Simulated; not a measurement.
C₂H₈BClO: geometry relaxation

The run: geometry relaxation of C₂H₈BClO. Method and program: RKS r2SCAN-D4/def2-SVP.

The input holds or restrains some coordinates. It belongs to a series of runs on one base structure; here: pulled along the bonds that form and break, towards end B.

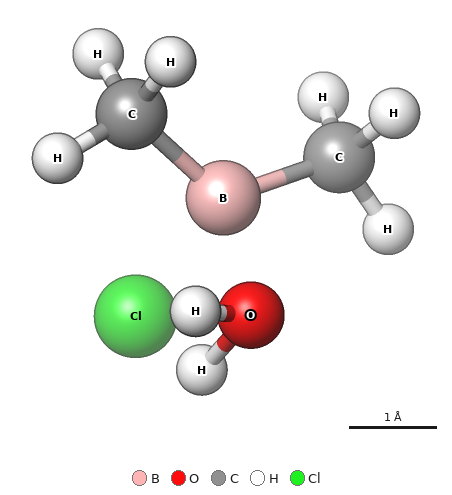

**Figure 1.** The input geometry (ball-and-stick view, seen at a tilt). Bond lengths as drawn: B–C 1.58 Å, C–H 1.09 Å and H–O 0.96 to 1.27 Å.

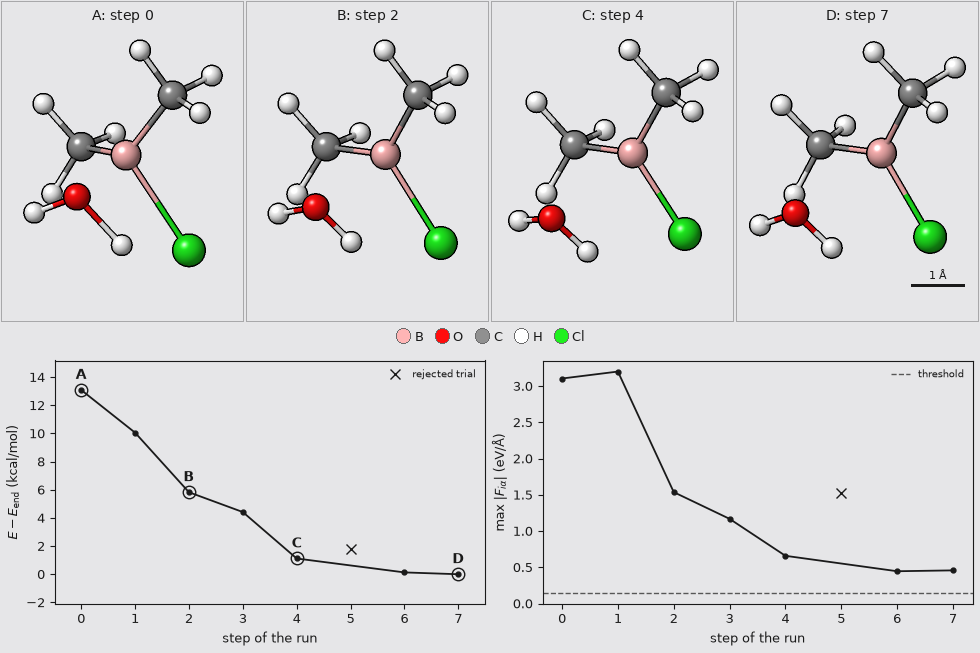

**Figure 2.** Frames of the restrained relaxation (ball-and-stick view, seen at a tilt) above the curves, on which the letters mark them (the first geometry is step 0 here and step 1 in the log).

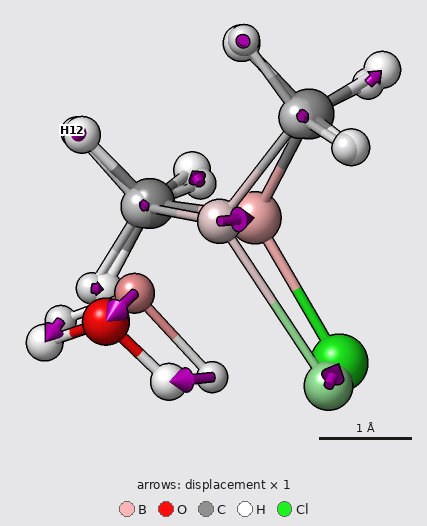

**Figure 3.** Start (faint) and end (solid) with the displacements as pink arrows, at true length (ball-and-stick view, seen at a tilt). The two geometries are laid on each other by the best rigid fit. H5 moves most after the best rigid fit: 0.63 Å. Largest moves by element: H 0.63 Å, O 0.58 Å, B 0.51 Å, Cl 0.37 Å, C 0.14 Å. Among the contacts that change: B1–Cl6 2.172 → 1.842 Å, O2–H5 1.270 → 0.970 Å, C3–H8 1.088 → 1.107 Å, B1–C3 1.577 → 1.558 Å. New bonds form: O2–H5 (1.27 → 0.97 Å). Among the angles that change: C3–B1–Cl6 108.7° → 117.1°, C4–B1–Cl6 109.0° → 116.2°, B1–C3–H8 111.7° → 107.3°. After 7 geometry steps the energy has fallen by 13.1 kcal/mol. The largest force component goes from 3.1 to 0.46 eV/Å. The line search rejected the trial step at point 5 (counted from 0) and went back. (Atoms are counted from 1 in the order of the input.)

The input that produced these results follows, with the program's output.

## The input
```yaml
crystal:
  periodic: [false, false, false]
  atoms:
    - { symbol: B, position_ang: [0.0574, 0.0508, -0.104] }
    - { symbol: O, position_ang: [0.4467, 1.3615, 0.9854] }
    - { symbol: C, position_ang: [-1.2154, 0.4301, -0.9543] }
    - { symbol: C, position_ang: [0.2834, -1.3479, 0.5963] }
    - { symbol: H, position_ang: [1.3874, 1.5392, 0.1513] }
    - { symbol: Cl, position_ang: [1.834, 0.5696, -1.2404] }
    - { symbol: H, position_ang: [0.8538, 0.9653, 1.7581] }
    - { symbol: H, position_ang: [-1.3641, -0.2566, -1.7844] }
    - { symbol: H, position_ang: [-2.1155, 0.3907, -0.3442] }
    - { symbol: H, position_ang: [-1.1486, 1.4335, -1.3649] }
    - { symbol: H, position_ang: [1.2189, -1.415, 1.1481] }
    - { symbol: H, position_ang: [-0.5269, -1.5709, 1.2912] }
    - { symbol: H, position_ang: [0.2888, -2.1501, -0.1384] }
basis:
  gaussian: { orbitals: def2-SVP }
hamiltonian:
  xc: r2scan
  dispersion: d4
relax:
  f_tol: 0.15
  max_steps: 25
  restrain:
    - { distance: [0, 5], at: 1.86, k: 30.0 }
    - { distance: [4, 1], at: 0.97, k: 30.0 }
    - { distance: [0, 1], at: 2.8, k: 30.0 }
    - { distance: [4, 5], at: 2.63, k: 30.0 }
```

Launch command:
```bash
dft run input.yaml --threads 4 --pin off --max-ram 5120MiB --backend cpu --events-out ev --progress --plain --runs-dir out
```

## Log
```
The last accepted step is kept in [file] (removed where the run ends without a failure and the disk answers)
Engine: dft, aarch64-unknown-linux-gnu
Functional definition: r2SCAN
  parameter k0 = 0.174
  parameter k1 = 0.065
  parameter a1 = 4.9479
  exchange = r2scan_x(k0 = k0, k1 = k1, a1 = a1)
  correlation = r2scan_c
1272 factors; their error is unknown
mean field evaluation 1: about -17428.4860 eV, gradient 7.3e1 eV
mean field evaluation 2: about -17414.9448 eV, gradient 1.0e2 eV
mean field evaluation 4: about -17440.4157 eV, gradient 4.4e0 eV
mean field evaluation 8: about -17440.4628 eV, gradient 1.5e-1 eV
mean field evaluation 16: about -17440.4152 eV, gradient 1.8e-4 eV
mean field -17440.41521134 eV, -640.9234374788 hartree, gradient 5.1e-5 eV, S^2 0.000000; 0 other end points of the search recorded, 0 dependent functions left out
the calculation of the forces begins
reference -17440.41522088 eV, -640.9234378294 hartree; 25, 25 occupied and 89, 89 virtual orbitals, 1272 factors
relax step   1: F+E_penalty+E_count = -17440.48164700 eV  Δ(F+E_penalty+E_count) = +0.000e0 eV  max|allowed force component| = 3.105e0 eV/Å  E_restraint = 30.91121077 eV  max|allowed force component, restraints' pulls added| = 2.810e1 eV/Å  Δτ_max = 0.0000 Å  (29 SCF iters, accepted)
  distance B 0 - Cl 5 = 2.1718 Å
  distance H 4 - O 1 = 1.2697 Å
  distance B 0 - O 1 = 1.7482 Å
  distance H 4 - Cl 5 = 1.7540 Å
these checks for a lower state are left out or cut short: starts, cluster_reference, orbital_swaps, neighbouring_geometries, increment
1272 factors; their error is unknown
mean field -17440.54716663 eV, -640.9282867463 hartree, gradient 1.5e-5 eV, S^2 0.000000; 0 other end points of the search recorded, 0 dependent functions left out
the calculation of the forces begins
reference -17440.54717618 eV, -640.9282870971 hartree; 25, 25 occupied and 89, 89 virtual orbitals, 1272 factors
relax step   2: F+E_penalty+E_count = -17440.61308485 eV  Δ(F+E_penalty+E_count) = -1.314e-1 eV  max|allowed force component| = 3.201e0 eV/Å  E_restraint = 13.90863675 eV  max|allowed force component, restraints' pulls added| = 1.848e1 eV/Å  Δτ_max = 0.1949 Å  (36 SCF iters, accepted)
  distance B 0 - Cl 5 = 2.0956 Å
  distance H 4 - O 1 = 1.1120 Å
  distance B 0 - O 1 = 2.0624 Å
  distance H 4 - Cl 5 = 2.0755 Å
these checks for a lower state are left out or cut short: starts, cluster_reference, orbital_swaps, neighbouring_geometries, increment
1272 factors; their error is unknown
mean field evaluation 32: about -17440.7311 eV, gradient 5.2e-4 eV
mean field -17440.73107518 eV, -640.9350452607 hartree, gradient 1.3e-5 eV, S^2 0.000000; 0 other end points of the search recorded, 0 dependent functions left out
the calculation of the forces begins
reference -17440.73108476 eV, -640.9350456128 hartree; 25, 25 occupied and 89, 89 virtual orbitals, 1272 factors
relax step   3: F+E_penalty+E_count = -17440.79657857 eV  Δ(F+E_penalty+E_count) = -1.835e-1 eV  max|allowed force component| = 1.537e0 eV/Å  E_restraint = 3.63103533 eV  max|allowed force component, restraints' pulls added| = 9.114e0 eV/Å  Δτ_max = 0.1950 Å  (35 SCF iters, accepted)
  distance B 0 - Cl 5 = 1.9864 Å
  distance H 4 - O 1 = 0.9688 Å
  distance B 0 - O 1 = 2.4090 Å
  distance H 4 - Cl 5 = 2.3594 Å
these checks for a lower state are left out or cut short: starts, cluster_reference, orbital_swaps, neighbouring_geometries, increment
1272 factors; their error is unknown
mean field -17440.79273981 eV, -640.9373113941 hartree, gradient 1.2e-5 eV, S^2 0.000000; 0 other end points of the search recorded, 0 dependent functions left out
the calculation of the forces begins
reference -17440.79274932 eV, -640.9373117437 hartree; 25, 25 occupied and 89, 89 virtual orbitals, 1272 factors
relax step   4: F+E_penalty+E_count = -17440.85766727 eV  Δ(F+E_penalty+E_count) = -6.109e-2 eV  max|allowed force component| = 1.168e0 eV/Å  E_restraint = 0.13559244 eV  max|allowed force component, restraints' pulls added| = 2.776e0 eV/Å  Δτ_max = 0.1947 Å  (36 SCF iters, accepted)
  distance B 0 - Cl 5 = 1.8676 Å
  distance H 4 - O 1 = 0.9564 Å
  distance B 0 - O 1 = 2.7161 Å
  distance H 4 - Cl 5 = 2.5880 Å
these checks for a lower state are left out or cut short: starts, cluster_reference, orbital_swaps, neighbouring_geometries, increment
1272 factors; their error is unknown
mean field -17440.93657360 eV, -640.9425971885 hartree, gradient 1.0e-5 eV, S^2 0.000000; 0 other end points of the search recorded, 0 dependent functions left out
the calculation of the forces begins
reference -17440.93658314 eV, -640.9425975391 hartree; 25, 25 occupied and 89, 89 virtual orbitals, 1272 factors
relax step   5: F+E_penalty+E_count = -17441.00072114 eV  Δ(F+E_penalty+E_count) = -1.431e-1 eV  max|allowed force component| = 6.585e-1 eV/Å  E_restraint = 0.00905487 eV  max|allowed force component, restraints' pulls added| = 5.840e-1 eV/Å  Δτ_max = 0.1945 Å  (29 SCF iters, accepted)
  distance B 0 - Cl 5 = 1.8378 Å
  distance H 4 - O 1 = 0.9686 Å
  distance B 0 - O 1 = 2.7966 Å
  distance H 4 - Cl 5 = 2.6398 Å
these checks for a lower state are left out or cut short: starts, cluster_reference, orbital_swaps, neighbouring_geometries, increment
1272 factors; their error is unknown
mean field -17440.90653649 eV, -640.9414933450 hartree, gradient 1.2e-5 eV, S^2 0.000000; 0 other end points of the search recorded, 0 dependent functions left out
the calculation of the forces begins
reference -17440.90654624 eV, -640.9414937033 hartree; 25, 25 occupied and 89, 89 virtual orbitals, 1272 factors
relax step   6: F+E_penalty+E_count = -17440.97076212 eV  Δ(F+E_penalty+E_count) = +2.996e-2 eV  max|allowed force component| = 1.521e0 eV/Å  E_restraint = 0.00509642 eV  max|allowed force component, restraints' pulls added| = 1.815e0 eV/Å  Δτ_max = 0.1920 Å  (36 SCF iters, rejected (line search))
  distance B 0 - Cl 5 = 1.8466 Å
  distance H 4 - O 1 = 0.9822 Å
  distance B 0 - O 1 = 2.7978 Å
  distance H 4 - Cl 5 = 2.6322 Å
these checks for a lower state are left out or cut short: starts, cluster_reference, orbital_swaps, neighbouring_geometries, increment
1272 factors; their error is unknown
mean field evaluation 64: about -17440.9792 eV, gradient 1.0e-5 eV
mean field -17440.97920452 eV, -640.9441638459 hartree, gradient 1.0e-5 eV, S^2 0.000000; 0 other end points of the search recorded, 0 dependent functions left out
the calculation of the forces begins
reference -17440.97921411 eV, -640.9441641982 hartree; 25, 25 occupied and 89, 89 virtual orbitals, 1272 factors
relax step   7: F+E_penalty+E_count = -17441.04357284 eV  Δ(F+E_penalty+E_count) = -4.285e-2 eV  max|allowed force component| = 4.457e-1 eV/Å  E_restraint = 0.00632383 eV  max|allowed force component, restraints' pulls added| = 1.589e-1 eV/Å  Δτ_max = 0.0960 Å  (29 SCF iters, accepted)
  distance B 0 - Cl 5 = 1.8404 Å
  distance H 4 - O 1 = 0.9703 Å
  distance B 0 - O 1 = 2.7942 Å
  distance H 4 - Cl 5 = 2.6319 Å
these checks for a lower state are left out or cut short: starts, cluster_reference, orbital_swaps, neighbouring_geometries, increment
1272 factors; their error is unknown
mean field -17440.98483397 eV, -640.9443707244 hartree, gradient 2.3e-5 eV, S^2 0.000000; 0 other end points of the search recorded, 0 dependent functions left out
the calculation of the forces begins
reference -17440.98484361 eV, -640.9443710784 hartree; 25, 25 occupied and 89, 89 virtual orbitals, 1272 factors
relax step   8: F+E_penalty+E_count = -17441.04920310 eV  Δ(F+E_penalty+E_count) = -5.630e-3 eV  max|allowed force component| = 4.575e-1 eV/Å  E_restraint = 0.00591394 eV  max|allowed force component, restraints' pulls added| = 4.991e-2 eV/Å  Δτ_max = 0.1000 Å  (28 SCF iters, accepted)
  distance B 0 - Cl 5 = 1.8417 Å
  distance H 4 - O 1 = 0.9699 Å
  distance B 0 - O 1 = 2.7922 Å
  distance H 4 - Cl 5 = 2.6306 Å
1272 factors; their error is unknown
mean field -17440.98483397 eV, -640.9443707244 hartree, gradient 2.3e-5 eV, S^2 0.000000; 1 other end points of the search recorded, 0 dependent functions left out
the calculation of the forces begins
reference -17440.98484361 eV, -640.9443710784 hartree; 25, 25 occupied and 89, 89 virtual orbitals, 1272 factors
Total energy: -17441.04921274 eV, -640.9467366004 hartree
Atom 0 at     0.120727    -0.233353    -0.525964 Å, force     0.452140     0.301111    -0.135650 eV/Å
Atom 1 at     0.626844     1.772599     1.349243 Å, force    -0.004468    -0.175224    -0.130594 eV/Å
Atom 2 at    -1.223772     0.340151    -1.065896 Å, force     0.029467     0.010454     0.007929 eV/Å
Atom 3 at     0.268407    -1.395675     0.506791 Å, force     0.031409     0.049906    -0.011163 eV/Å
Atom 4 at     1.309558     1.889464     0.670369 Å, force    -0.031671    -0.013978     0.028163 eV/Å
Atom 5 at     1.661942     0.289760    -1.387965 Å, force    -0.457476    -0.151887     0.265133 eV/Å
Atom 6 at     1.035969     1.140163     1.956864 Å, force    -0.009524     0.039214    -0.039387 eV/Å
Atom 7 at    -1.511197    -0.266853    -1.945655 Å, force    -0.002199    -0.004063    -0.011479 eV/Å
Atom 8 at    -2.042248     0.260089    -0.335404 Å, force    -0.005624     0.000186     0.010159 eV/Å
Atom 9 at    -1.143768     1.379210    -1.416403 Å, force     0.006977    -0.001035    -0.000339 eV/Å
Atom 10 at     1.244187    -1.422608     1.012871 Å, force     0.017084    -0.011922     0.015676 eV/Å
Atom 11 at    -0.543956    -1.414379     1.248657 Å, force    -0.012969    -0.003157     0.011503 eV/Å
Atom 12 at     0.197209    -2.338368    -0.067709 Å, force    -0.013146    -0.039604    -0.009952 eV/Å
Dipole moment:     0.012702    -0.236795     0.201869 e Å
```

## Trajectory as extended XYZ (Å, eV, eV/Å), 8 frames, from step=1 to step=8
```
13
Properties=species:S:1:pos:R:3:forces:R:3 step=1 energy=-17440.48165
B     0.0574    0.0508   -0.1040    0.3696   0.7701   0.4789
O     0.4467    1.3615    0.9854    1.1502  -0.3098  -3.1047
C    -1.2154    0.4301   -0.9543    0.6998   0.0671   0.3231
C     0.2834   -1.3479    0.5963    0.0701   0.6610  -0.1840
H     1.3874    1.5392    0.1513   -1.7700  -0.8447   1.3363
Cl    1.8340    0.5696   -1.2404   -0.6020   0.2187   0.7386
H     0.8538    0.9653    1.7581    0.3819  -0.2447   0.4429
H    -1.3641   -0.2566   -1.7844    0.0193  -0.3509  -0.3524
H    -2.1155    0.3907   -0.3442   -0.3899  -0.0650   0.3976
H    -1.1486    1.4335   -1.3649    0.0293   0.4725  -0.2060
H     1.2189   -1.4150    1.1481    0.4446  -0.0381   0.2210
H    -0.5269   -1.5709    1.2912   -0.4033  -0.0232   0.2854
H     0.2888   -2.1501   -0.1384    0.0004  -0.3131  -0.3767
13
Properties=species:S:1:pos:R:3:forces:R:3 step=2 energy=-17440.61309
B     0.0868   -0.0463   -0.2457    0.9190   1.0115  -0.0792
O     0.5032    1.4976    1.0567    1.7627  -0.0447  -3.2006
C    -1.2158    0.4280   -0.9612    0.3502   0.0921   0.2670
C     0.2852   -1.3532    0.5926    0.0298   0.4832   0.0591
H     1.3184    1.6263    0.3115   -2.2457  -0.5383   2.4631
Cl    1.8076    0.4556   -1.3311   -1.3154  -0.3182   0.9373
H     0.8637    0.9647    1.7719    0.4997  -0.0698   0.2290
H    -1.3678   -0.2589   -1.7903   -0.1749  -0.2954  -0.5454
H    -2.1157    0.3894   -0.3394   -0.0799  -0.1435   0.3025
H    -1.1473    1.4373   -1.3667    0.1173   0.2702  -0.1970
H     1.2229   -1.4145    1.1491    0.3394  -0.0176   0.0226
H    -0.5305   -1.5685    1.2922   -0.2780   0.1043   0.0542
H     0.2893   -2.1573   -0.1399    0.0758  -0.5339  -0.3126
13
Properties=species:S:1:pos:R:3:forces:R:3 step=3 energy=-17440.79658
B     0.1189   -0.1577   -0.4025    0.8631   1.3052   0.2737
O     0.5622    1.6424    1.1359   -0.2336  -0.6279   0.4027
C    -1.2137    0.4266   -0.9632    0.3679  -0.1558  -0.0085
C     0.2864   -1.3529    0.5914    0.0309   0.2220  -0.2572
H     1.2594    1.7074    0.4663    0.3086  -0.0276   0.0718
Cl    1.7619    0.3499   -1.3968   -1.5368  -0.5875   0.8907
H     0.8715    0.9636    1.7721    0.0210   0.5810  -0.4874
H    -1.3733   -0.2601   -1.7982   -0.4095  -0.1529  -0.6485
H    -2.1134    0.3863   -0.3345    0.1913  -0.2277   0.2923
H    -1.1439    1.4390   -1.3689    0.2018   0.1079  -0.1785
H     1.2271   -1.4138    1.1474    0.2819   0.0181  -0.1225
H    -0.5342   -1.5646    1.2910   -0.2184   0.2613  -0.1295
H     0.2911   -2.1658   -0.1404    0.1318  -0.7161  -0.0991
13
Properties=species:S:1:pos:R:3:forces:R:3 step=4 energy=-17440.85767
B     0.1372   -0.2281   -0.5014    0.3757   1.1684   0.7455
O     0.6001    1.7773    1.2711   -0.2382  -0.8718   0.8347
C    -1.2032    0.4131   -0.9784    0.1637  -0.2876  -0.1968
C     0.2905   -1.3575    0.5723   -0.0406  -0.0829  -0.3557
H     1.2498    1.8027    0.5698    0.5157   0.0832  -0.4784
Cl    1.6822    0.2346   -1.4432   -0.8570  -0.3366   0.4918
H     0.8655    0.9721    1.7712   -0.2053   0.7631  -0.3778
H    -1.3990   -0.2599   -1.8301   -0.4189   0.0496  -0.4288
H    -2.0888    0.3710   -0.3231    0.3257  -0.2193   0.1761
H    -1.1291    1.4331   -1.3764    0.1990  -0.0346  -0.1217
H     1.2350   -1.4108    1.1310    0.1582   0.0466  -0.1961
H    -0.5395   -1.5441    1.2736   -0.0920   0.2791  -0.2236
H     0.2992   -2.2034   -0.1366    0.1140  -0.5571   0.1307
13
Properties=species:S:1:pos:R:3:forces:R:3 step=5 energy=-17441.00072
B     0.1000   -0.1853   -0.4475    0.3852  -0.1340  -0.5422
O     0.6940    1.8789    1.3434    0.0439  -0.6585   0.1059
C    -1.2389    0.3552   -1.0387    0.0472   0.0022   0.1079
C     0.2673   -1.4001    0.5265   -0.0881   0.0958   0.0545
H     1.3826    1.8919    0.6624    0.0354   0.0459  -0.0500
Cl    1.6214    0.2431   -1.3852   -0.3047   0.0629   0.3336
H     0.9553    1.1060    1.8800   -0.1071   0.4109  -0.1811
H    -1.4541   -0.2956   -1.9132   -0.0237   0.0748   0.1064
H    -2.0947    0.2863   -0.3502    0.0161  -0.0342  -0.0028
H    -1.1628    1.3804   -1.4260    0.0145   0.0272  -0.0108
H     1.2247   -1.4439    1.0669    0.0224   0.0436  -0.0147
H    -0.5675   -1.5349    1.2318   -0.0004  -0.0069  -0.0166
H     0.2728   -2.2819   -0.1503   -0.0406   0.0703   0.1098
13
Properties=species:S:1:pos:R:3:forces:R:3 step=6 energy=-17440.97076 accepted=F
B     0.0951   -0.2479   -0.5298    0.5956   0.4960   0.1930
O     0.6287    1.7901    1.3113    1.5215  -1.3271   0.9855
C    -1.2456    0.3419   -1.0658    0.0716  -0.1695  -0.1450
C     0.2588   -1.4077    0.5105   -0.0313  -0.1354  -0.2506
H     1.3810    1.9087    0.6910   -0.5613   0.0016   0.1942
Cl    1.6492    0.2916   -1.3685   -0.5147  -0.2214   0.1959
H     1.0776    1.1936    1.9993   -1.0546   1.1738  -1.2989
H    -1.5210   -0.2773   -1.9468   -0.0479   0.0890   0.0896
H    -2.0725    0.2756   -0.3418    0.0419  -0.0274  -0.0178
H    -1.1522    1.3754   -1.4296    0.0195  -0.0156   0.0169
H     1.2214   -1.4174    1.0453   -0.0331   0.0601  -0.0443
H    -0.5739   -1.4903    1.2276    0.0240   0.0279  -0.0622
H     0.2534   -2.3363   -0.1029   -0.0311   0.0480   0.1438
13
Properties=species:S:1:pos:R:3:forces:R:3 step=7 energy=-17441.04357
B     0.1216   -0.2193   -0.5124    0.4105   0.1713  -0.1964
O     0.6438    1.8079    1.3383    0.0481  -0.2863  -0.1127
C    -1.2258    0.3461   -1.0565    0.0156  -0.0122   0.0064
C     0.2708   -1.3919    0.5150    0.0141   0.0271  -0.0156
H     1.3478    1.8888    0.6755   -0.0553   0.0143   0.0185
Cl    1.6587    0.2864   -1.3891   -0.4457  -0.1339   0.2895
H     0.9718    1.0892    1.8996   -0.0323   0.1087  -0.0234
H    -1.5122   -0.2695   -1.9335    0.0184   0.0208   0.0586
H    -2.0438    0.2703   -0.3231    0.0181   0.0059  -0.0274
H    -1.1481    1.3816   -1.4177    0.0047   0.0034   0.0121
H     1.2397   -1.4180    1.0372   -0.0121   0.0122  -0.0024
H    -0.5542   -1.4427    1.2447    0.0387   0.0114  -0.0408
H     0.2299   -2.3287   -0.0783   -0.0228   0.0573   0.0336
13
Properties=species:S:1:pos:R:3:forces:R:3 step=8 energy=-17441.04920
B     0.1207   -0.2334   -0.5260    0.4521   0.3011  -0.1356
O     0.6268    1.7726    1.3492   -0.0045  -0.1752  -0.1306
C    -1.2238    0.3402   -1.0659    0.0295   0.0105   0.0079
C     0.2684   -1.3957    0.5068    0.0314   0.0499  -0.0112
H     1.3096    1.8895    0.6704   -0.0317  -0.0140   0.0282
Cl    1.6619    0.2898   -1.3880   -0.4575  -0.1519   0.2651
H     1.0360    1.1402    1.9569   -0.0095   0.0392  -0.0394
H    -1.5112   -0.2669   -1.9457   -0.0022  -0.0041  -0.0115
H    -2.0422    0.2601   -0.3354   -0.0056   0.0002   0.0102
H    -1.1438    1.3792   -1.4164    0.0070  -0.0010  -0.0003
H     1.2442   -1.4226    1.0129    0.0171  -0.0119   0.0157
H    -0.5440   -1.4144    1.2487   -0.0130  -0.0032   0.0115
H     0.1972   -2.3384   -0.0677   -0.0131  -0.0396  -0.0100
```

## Results in brief

- outcome: converged under the restraints of the input
- total energy: −17441.0492 eV
- mean-field energy: −17440.9848 eV
- largest force (length of the vector) at the end, held atoms and coordinates included: 0.560 eV/Å
- hardware: 4 threads of Arm Neoverse N1, 16 GiB of memory available, shared host
- wall time: 34 s (CPU time 2.1 min)
- peak memory: 0.18 GiB
